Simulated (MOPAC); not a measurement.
# PM6-D3H4X run of AuNH3Cl (SMILES [NH3+][Au-][Cl])

Aim: the vertical ionisation energy of AuNH3Cl at PM6-D3H4X, from 2 runs. 

The calculation is run with MOPAC 23.2.5.

5 further runs of the same task are left out: 5 set aside as unsound or not needed.

### Step 1. The system as given

AuNH3Cl has 6 atoms, charge 0, and is taken as a singlet. SMILES: `[NH3+][Au-][Cl]`. Geometry: optimised at PM6-D3H4X.

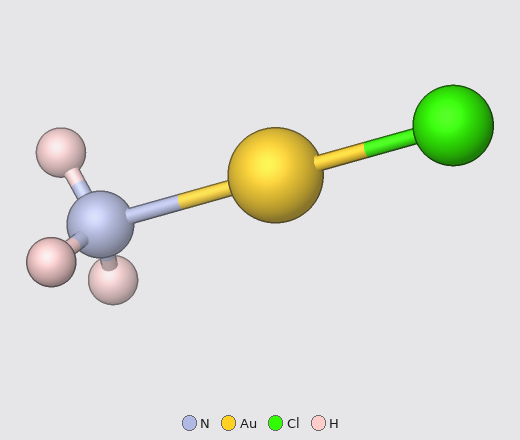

Viewed from a chosen angle; nitrogen light blue, gold amber, chlorine green, hydrogen pink.

### Step 2. The harmonic vibrations at PM6-D3H4X

File calc.mop:

```
THERMO FORCE PM6-D3H4X AUX(PRECISION=9) THREADS=1
AuClH3N charge 0
[NH3+][Au-][Cl]
N -0.731516 1 0.704032 1 -0.471991 1
Au 0.803914 1 -0.789609 1 0.506492 1
Cl 2.358447 1 -2.303179 1 1.495045 1
H -1.143907 1 0.264355 1 -1.313674 1
H -0.236610 1 1.573708 1 -0.737696 1
H -1.478154 1 0.920570 1 0.211759 1
```

Launch:

```
$ mopac calc.mop
```

calc.out:

```text
MOPAC v23.2.5
PM6-D3H4X CALCULATION RESULTS
[...]
           Empirical Formula: H3 N Au Cl  =     6 atoms
      MOLECULAR POINT GROUP   :   C3v
[...]
 DIPOLE           X         Y         Z       TOTAL
 POINT-CHG.    -7.974    -0.005     0.000     7.974
 HYBRID        -0.842    -0.000     0.000     0.842
 SUM           -8.817    -0.005     0.001     8.817
          GRADIENT NORM =   0.03220
[...]
          ZERO POINT ENERGY      21.206 KCAL/MOL
[...]
 FREQUENCY            45.36         N 1 -- Au2         +29.3% (999.0%)      0.0%
[...]
 FREQUENCY           273.31         N 1 -- Au2         +29.8% (145.3%)    100.0%
[...]
 FREQUENCY          1325.33         N 1 -- H 6         +31.6% ( 50.7%)      3.3%
[...]
 FREQUENCY          1692.35         N 1 -- H 5         +51.8% ( 59.7%)      1.0%
[...]
 FREQUENCY          2749.60         N 1 -- H 6         +63.4% ( 82.3%)     98.9%
[...]
 FREQUENCY          2937.92         N 1 -- H 4         +33.3% ( 54.0%)     99.8%
[...]
   TEMP. (K)   PARTITION FUNCTION   H.O.F.    ENTHALPY  HEAT CAPACITY ENTROPY
                                   KCAL/MOL   CAL/MOLE    CAL/K/MOL  CAL/K/MOL
 298.00  VIB.     0.5374D+02                  1878.7175    10.0242    14.2217
         ROT.     0.1277D+05                   888.2803     2.9808    21.7692
         INT.     0.6861D+06                  2766.9978    13.0050    35.9909
         TRA.     0.3809D+28                  1480.4672     4.9680    42.4405
         TOT.                       45.487    4247.4650    17.9730    78.4314
 200.00  VIB.     0.1752D+02                   978.9480     8.1879    10.5846
         ROT.     0.7020D+04                   596.1613     2.9808    20.5806
[...]
           FORCE CONSTANT IN CARTESIAN COORDINATES (Millidynes/A)
    ATOM   CHEMICAL       X               Y               Z
   NUMBER   SYMBOL  FORCE CONSTANT  FORCE CONSTANT  FORCE CONSTANT
      1       N        3.703514        6.435493        6.435494
      2      Au        2.598133        0.103702        0.103701
      3      Cl        1.557608        0.012365        0.012365
      4       H        0.798617        3.914692        1.187204
      5       H        0.796934        1.179061        3.924518
      6       H        0.796323        2.561079        2.543112
[...]
 * JOB ENDED NORMALLY *
[...]
```

Run time: 0.12 s. Hardware: 1 thread of AMD EPYC 7B13 (Zen 3), shared host.

### Step 3. The doublet cation: the energy at PM6-D3H4X

File auclh3n.mop:

```
PM6-D3H4X DISP CHARGE=1 1SCF DOUBLET AUX(PRECISION=6) THREADS=1
job AuClH3N

N     -0.731516 1     0.704032 1    -0.471991 1
Au     0.803914 1    -0.789609 1     0.506492 1
Cl     2.358447 1    -2.303179 1     1.495045 1
H     -1.143907 1     0.264355 1    -1.313674 1
H     -0.236610 1     1.573708 1    -0.737696 1
H     -1.478154 1     0.920570 1     0.211759 1
```

Launch:

```
$ mopac auclh3n.mop
```

auclh3n.out:

```text
MOPAC v23.2.5
PM6-D3H4X CALCULATION RESULTS
[...]
           Empirical Formula: H3 N Au Cl  =     6 atoms
      MOLECULAR POINT GROUP   :   C3v
[...]
     SCF FIELD WAS ACHIEVED
[...]
                              SUM =        265.23183 KCAL/MOL = FINAL HEAT OF FORMATION
          TOTAL ENERGY            =      -1012.20742 EV
          ELECTRONIC ENERGY       =      -2199.94322 EV
          CORE-CORE REPULSION     =       1187.73580 EV
          COSMO AREA              =        109.37 SQUARE ANGSTROMS
          COSMO VOLUME            =         87.13 CUBIC ANGSTROMS
          IONIZATION POTENTIAL    =         16.107672 EV
          ALPHA SOMO LUMO (EV)    =        -16.281 -8.711
          BETA  SOMO LUMO (EV)    =        -16.108 -8.964
          NO. OF ALPHA ELECTRONS  =         13
          NO. OF BETA  ELECTRONS  =         12
          MOLECULAR WEIGHT        =        249.4499         POINT GROUP:  C3v
[...]
                             CARTESIAN COORDINATES
   1    N       -0.731516000     0.704032000    -0.471991000
   2   Au        0.803914000    -0.789609000     0.506492000
   3   Cl        2.358447000    -2.303179000     1.495045000
   4    H       -1.143907000     0.264355000    -1.313674000
   5    H       -0.236610000     1.573708000    -0.737696000
   6    H       -1.478154000     0.920570000     0.211759000
           Empirical Formula: H3 N Au Cl  =     6 atoms
      MOLECULAR POINT GROUP   :   C3v
[...]
              NET ATOMIC CHARGES AND DIPOLE CONTRIBUTIONS
  ATOM NO.   TYPE          CHARGE      No. of ELECS.   s-Pop       p-Pop       d-Pop
    1          N          -0.647265        5.6473     1.55497     4.09230
    2         Au           1.055969        9.9440     1.30281     0.00897     8.63225
    3         Cl          -0.210674        7.2107     1.99952     5.20838     0.00278
    4          H           0.267321        0.7327     0.73268
    5          H           0.267296        0.7327     0.73270
    6          H           0.267353        0.7326     0.73265
 DIPOLE           X         Y         Z       TOTAL
 POINT-CHG.    -4.112     4.002    -2.617     6.307
 HYBRID        -0.430     0.419    -0.275     0.660
 SUM           -4.542     4.421    -2.892     6.967
[...]
                    (S**2)  =    0.887475
[...]
 * JOB ENDED NORMALLY *
[...]
```

Wall time 0.06 s (1 thread of AMD EPYC 7B13 (Zen 3), shared host).

### Step 4. Results

Level: PM6-D3H4X.

| quantity | value |
| --- | --- |
| run 2, PM6-D3H4X: heat of formation | 45.5 kcal/mol |
| doublet cation: total energy | -37.19794 Eh |
| doublet cation: HOMO energy (over α and β) | -16.11 eV |
| doublet cation: LUMO energy (over α and β) | -8.96 eV |
| doublet cation: dispersion energy | -0.42 kJ/mol |
| doublet cation: heat of formation | 265.2 kcal/mol |
| doublet cation: ⟨S²⟩ | 0.887 |
| vertical ionisation energy (to the doublet cation) | 9.529 eV |

The vertical ionisation energy comes to 9.53 eV (220 kcal/mol). ⟨S²⟩ (doublet cation) is 0.89 where a pure doublet has 0.75: the reference is spin-contaminated.
